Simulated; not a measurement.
# LaSb: what a guessed cell relaxes into

Aim: relax a trial structure of LaSb and see where it ends.

Method: DFT PBE, scalar-relativistic, plane waves, PAW.

### Step 1. Starting point

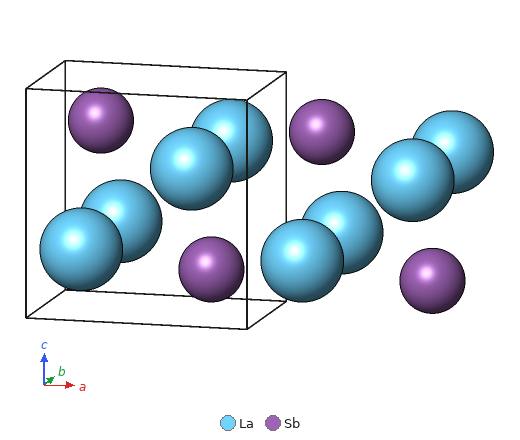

The starting structure, seen slightly off an axis (lanthanum blue, antimony purple). 2×1×1 cells are drawn. Atoms on the faces are drawn again on the opposite ones.

Coordinates:

```cif
data_structure
_symmetry_space_group_name_H-M 'P 1'
_symmetry_Int_Tables_number 1
_cell_length_a 5.3093
_cell_length_b 3.5147
_cell_length_c 5.4206
_cell_angle_alpha 90.000
_cell_angle_beta 90.000
_cell_angle_gamma 90.000
_cell_volume 101.15
loop_
_atom_site_label
_atom_site_type_symbol
_atom_site_fract_x
_atom_site_fract_y
_atom_site_fract_z
_atom_site_occupancy
La1 La 0.25000 0.00000 0.31200 1
La2 La 0.75000 0.00000 0.68800 1
Sb1 Sb 0.25000 0.50000 0.81200 1
Sb2 Sb 0.75000 0.50000 0.18800 1
```

Recipe of the guess: species swapped into a database cell of CdAu (Pmma, No. 51), with La on the Cd sites and Sb on the Au sites. Its size is a rough estimate.

### Step 2. The guess as it stands, on a coarse mesh

The input, input.yaml:

```yaml
crystal:
  lattice:
    - [5.30930851, 0.0, 0.0]
    - [0.0, 3.51465186, 0.0]
    - [0.0, 0.0, 5.42063156]
  atoms:
    - { symbol: La, position: [0.25, 0.0, 0.31199999] }
    - { symbol: La, position: [0.75, 0.0, 0.68800001] }
    - { symbol: Sb, position: [0.25, 0.5, 0.81199996] }
    - { symbol: Sb, position: [0.75, 0.5, 0.18800004] }
basis:
  ecutwfc: 420
kpoints:
  mp_grid: { grid: [4, 6, 4] }
hamiltonian:
  xc: pbe
scf:
  occupations: { method: gaussian, width: 0.1 }
  lower_state_search: "off"
output:
  forces: true
  stress: true
  eigenvalues: true
```

On the command line:

```bash
dft run input.yaml --threads 1 --pin off --max-ram 2560MiB --backend cpu --events-out ev --progress --plain --runs-dir out
```

What it wrote, cut to the lines that bear on the results:

```text
Warning: RAYON_NUM_THREADS=1 ignored (pool sized by the plan → 1); use --threads N
[...]
Pseudopotentials: kind: paw
Pseudopotential: La, paw, valence charge 11, recommended cutoff 420 eV (normal), La.paw
Pseudopotential: Sb, paw, valence charge 15, recommended cutoff 420 eV (normal), Sb.paw
Functional definition: PBE
[...]
Crystal: 4 atoms, lattice volume = 101.151 Å³
Basis set: ecut = 420 eV, 1957 PW (Γ), exchange–correlation on 72×48×80 points (8 copies of the dense FFT grid, shifted against one another)
Bands: 32, of which v1, the nominal top of the filled ones, is band 26 counted from 1 (25 counted from 0)
Symmetry: 8 space group operations
Space group: Pmma (ITA 51), of the structure as read, at distance tolerance 4.7e-5 Å
[...]
SCF converged after 7 iterations
Free energy (F): -25471.845483 eV
[...]
E sigma→0 (E₀):  -25471.839186 eV
Entropy (-TS):   -0.012594 eV (-3.149 meV/atom)
Fermi energy:    14.830569 eV
[...]
--- Forces (eV/Å), atoms counted from 1 ---
  atom   1  La     0.00000000     0.00000000    -0.67590142
  atom   2  La    -0.00000000    -0.00000000     0.67590142
  atom   3  Sb     0.00000000    -0.00000000    -0.31579663
  atom   4  Sb    -0.00000000     0.00000000     0.31579663
[...]
--- Stress (GPa, compression-positive) ---
       21.326520      -0.000000      -0.000000
       -0.000000      13.131264       0.000000
       -0.000000       0.000000      12.263068
  P = ⅓ Tr σ = 15.5736 GPa (155.736 kbar)
--- Band table (eV; the first three rows and the last of 36) ---
[...]
```

Run time: 13 s. Hardware: 1 thread of Arm Neoverse N1, shared host; peak memory 0.4 GiB.

From the probe: pressure 15.6 GPa, largest force 0.68 eV/Å, gap on this mesh none (metal). A cheap, loose relaxation comes first.

(Part 1 of 3 ends here.)
